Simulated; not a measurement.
**C$_{3}$H$_{8}$Ge (SMILES CC=[CH][GeH3]): density, localisation and related maps**

The calculation's input:

```
crystal:
  periodic: [false, false, false]
  atoms:
    - {symbol: C, position_ang: [-1.824700, 0.748698, 0.753645]}
    - {symbol: C, position_ang: [-0.508755, 0.547309, 0.083525]}
    - {symbol: C, position_ang: [0.205129, -0.574879, 0.109752]}
    - {symbol: Ge, position_ang: [1.907381, -0.763236, -0.785816]}
    - {symbol: H, position_ang: [-2.595620, 1.017375, 0.024302]}
    - {symbol: H, position_ang: [-1.773685, 1.573923, 1.471167]}
    - {symbol: H, position_ang: [-2.147354, -0.149723, 1.282512]}
    - {symbol: H, position_ang: [-0.124477, 1.407272, -0.465541]}
    - {symbol: H, position_ang: [-0.187656, -1.428163, 0.661214]}
    - {symbol: H, position_ang: [3.024376, -1.102310, 0.218939]}
    - {symbol: H, position_ang: [2.243495, 0.562967, -1.489748]}
    - {symbol: H, position_ang: [1.858967, -1.894532, -1.829851]}
basis:
  gaussian: {orbitals: def2-TZVPP}
hamiltonian: {xc: pbe0, dispersion: d4}
output: {orbitals: {seedname: orbitals}}
```

Command:

```sh
dft run in.yaml --threads 4 --pin off --events-out ev --progress --plain --max-ram 10444MiB
```

Geometry: PBE0-D4/def2-TZVP.

The calculation used RKS PBE0-D4/def2-TZVPP.

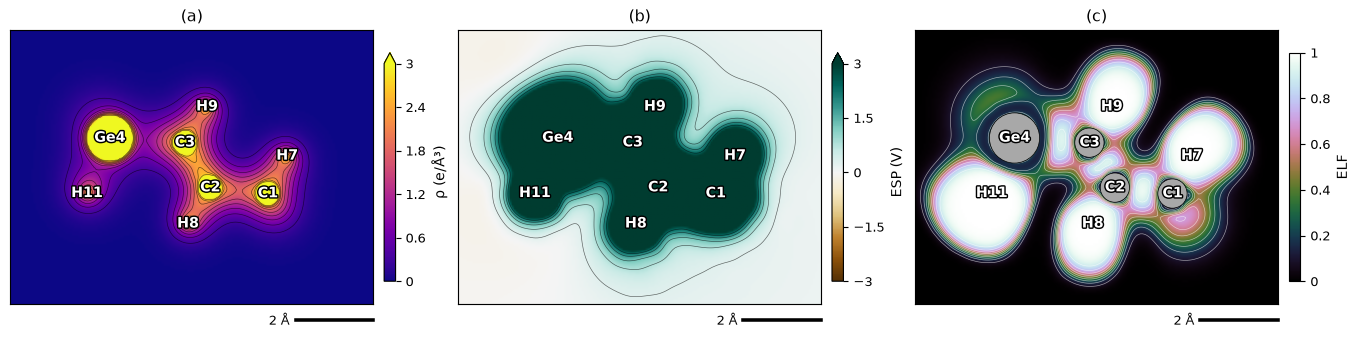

Figure 1. (a) electron density; (b) molecular electrostatic potential; (c) electron localisation function on the plane of atoms C1, C2 and C3. Grey discs cover the atomic cores in the ELF map.

> Interpret the plot.

- Atoms in the plane: C, Ge and H.
- C–C (1.33 Å): ρ at the midpoint is about 2.4 e/Å³; the ELF peaks at about 0.90 between the atoms: a multiple bond.
- C–Ge (1.93 Å): the density is about 0.91 e/Å³ at the midpoint; the ELF peaks at about 0.95 in the valence shell of C, 0.7 Å from its nucleus, and is about 0.70 at the midpoint.
- C–H (1.09 Å): the density is about 2 e/Å³ at the midpoint; the ELF climbs to about 1 towards the hydrogen, as it does in any bond to H (an ordinary covalent bond to hydrogen).
- C–C (1.49 Å): the density is about 1.8 e/Å³ at the midpoint; the ELF peaks at about 0.95 between the atoms; localised, covalent bonding.
- Ge–H (1.54 Å): the density is about 1.1 e/Å³ at the midpoint; the ELF climbs to about 1 towards the hydrogen.
- The potential has no marked negative region in this plane.

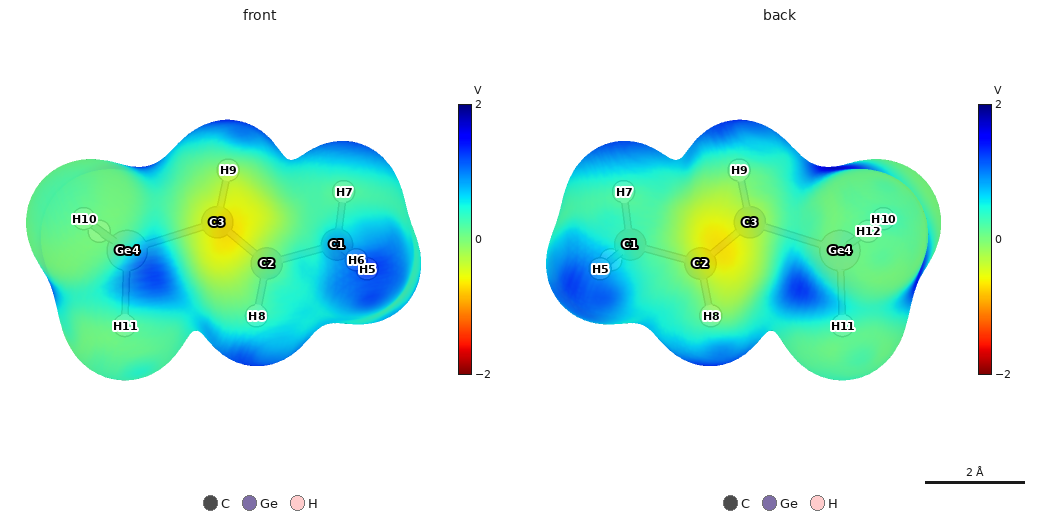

Figure 2. The electrostatic potential painted on the density surface at 0.004 e/bohr³, seen from the front and from behind; the colour scale runs from red (negative) to blue (positive).

> Where is the surface potential most negative and most positive?

The most negative region (about −0.7 V) lies over the π face of C2 and C3, the most positive (about +1.5 V) over Ge4.

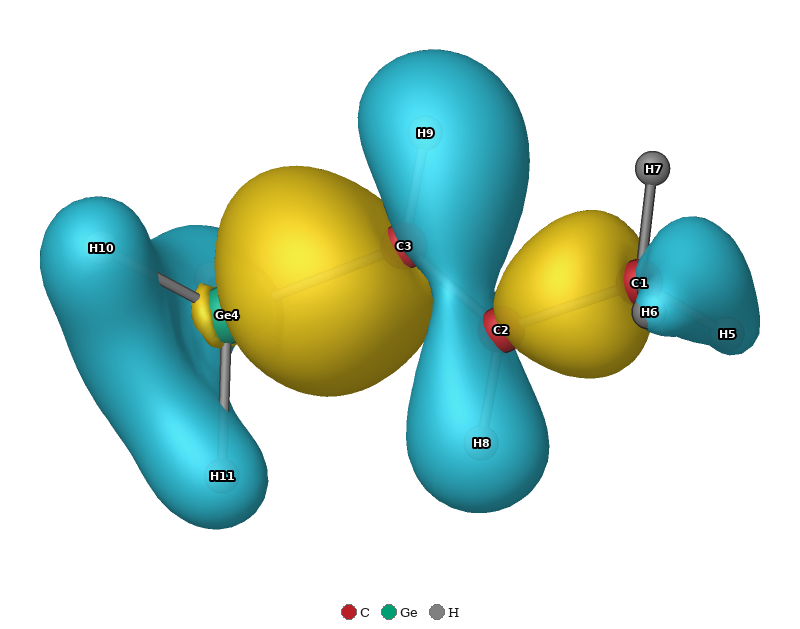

Figure 3. The HOMO−1 at ±0.1 Å⁻³ᐟ² (yellow and cyan are the two phases), seen at a tilt.

> Describe this orbital and give its energy.

By Hirshfeld shares it lies mainly on C3 (about 30 %), Ge4 (about 25 %), C2 (about 10 %), C1 (about 10 %) and H9 (about 10 %). Its energy is −8.68 eV.

Timing: the PBE0-D4/def2-TZVPP single point behind this (12 atoms in its input) took 4.1 s of wall time on 4 threads of Arm Neoverse V1. The host was shared, and the program was a development build.
